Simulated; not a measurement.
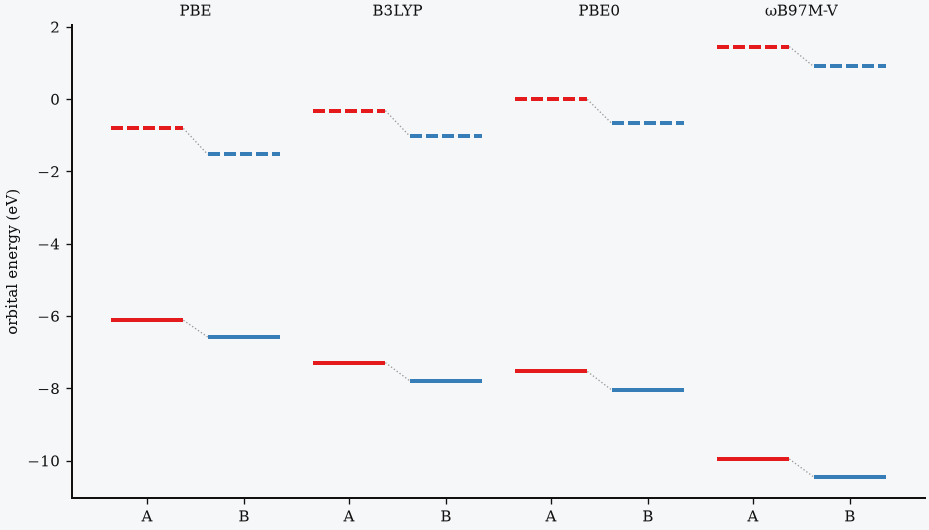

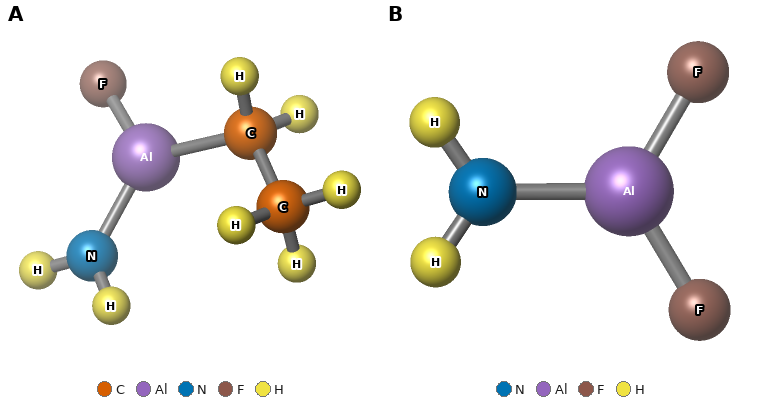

One change: A, C₂H₇AlFN (SMILES C[CH2][Al]([NH2])[F]), becomes B, AlNH₂F₂ (SMILES [NH2][Al]([F])[F]). C₂H₅ on Al is replaced by F. HOMO (solid) and LUMO (dashed) computed in def2-TZVPP at PBE0-D4/def2-TZVP geometries, both minima by their frequencies, gas phase. Empty levels above zero depend strongly on the basis.

> What does the change do to HOMO and LUMO?

PBE: the HOMO falls by 0.46 eV, the LUMO falls by 0.72 eV, and the separation goes from 5.30 to 5.05 eV. B3LYP: the HOMO falls by 0.50 eV, the LUMO falls by 0.70 eV, and the separation goes from 6.97 to 6.77 eV. PBE0: the HOMO falls by 0.51 eV, the LUMO falls by 0.66 eV, and the separation goes from 7.53 to 7.37 eV. ωB97M-V: the HOMO falls by 0.49 eV, the LUMO falls by 0.55 eV, and the separation goes from 11.40 to 11.35 eV.

> Do the functionals agree on the effect?

They agree on the direction for both levels; the HOMO shift lies between −0.51 and −0.46 eV and the LUMO shift between −0.72 and −0.55 eV, while the separations themselves differ by up to 6.3 eV between functionals.

Note: one conformer of each flexible molecule.
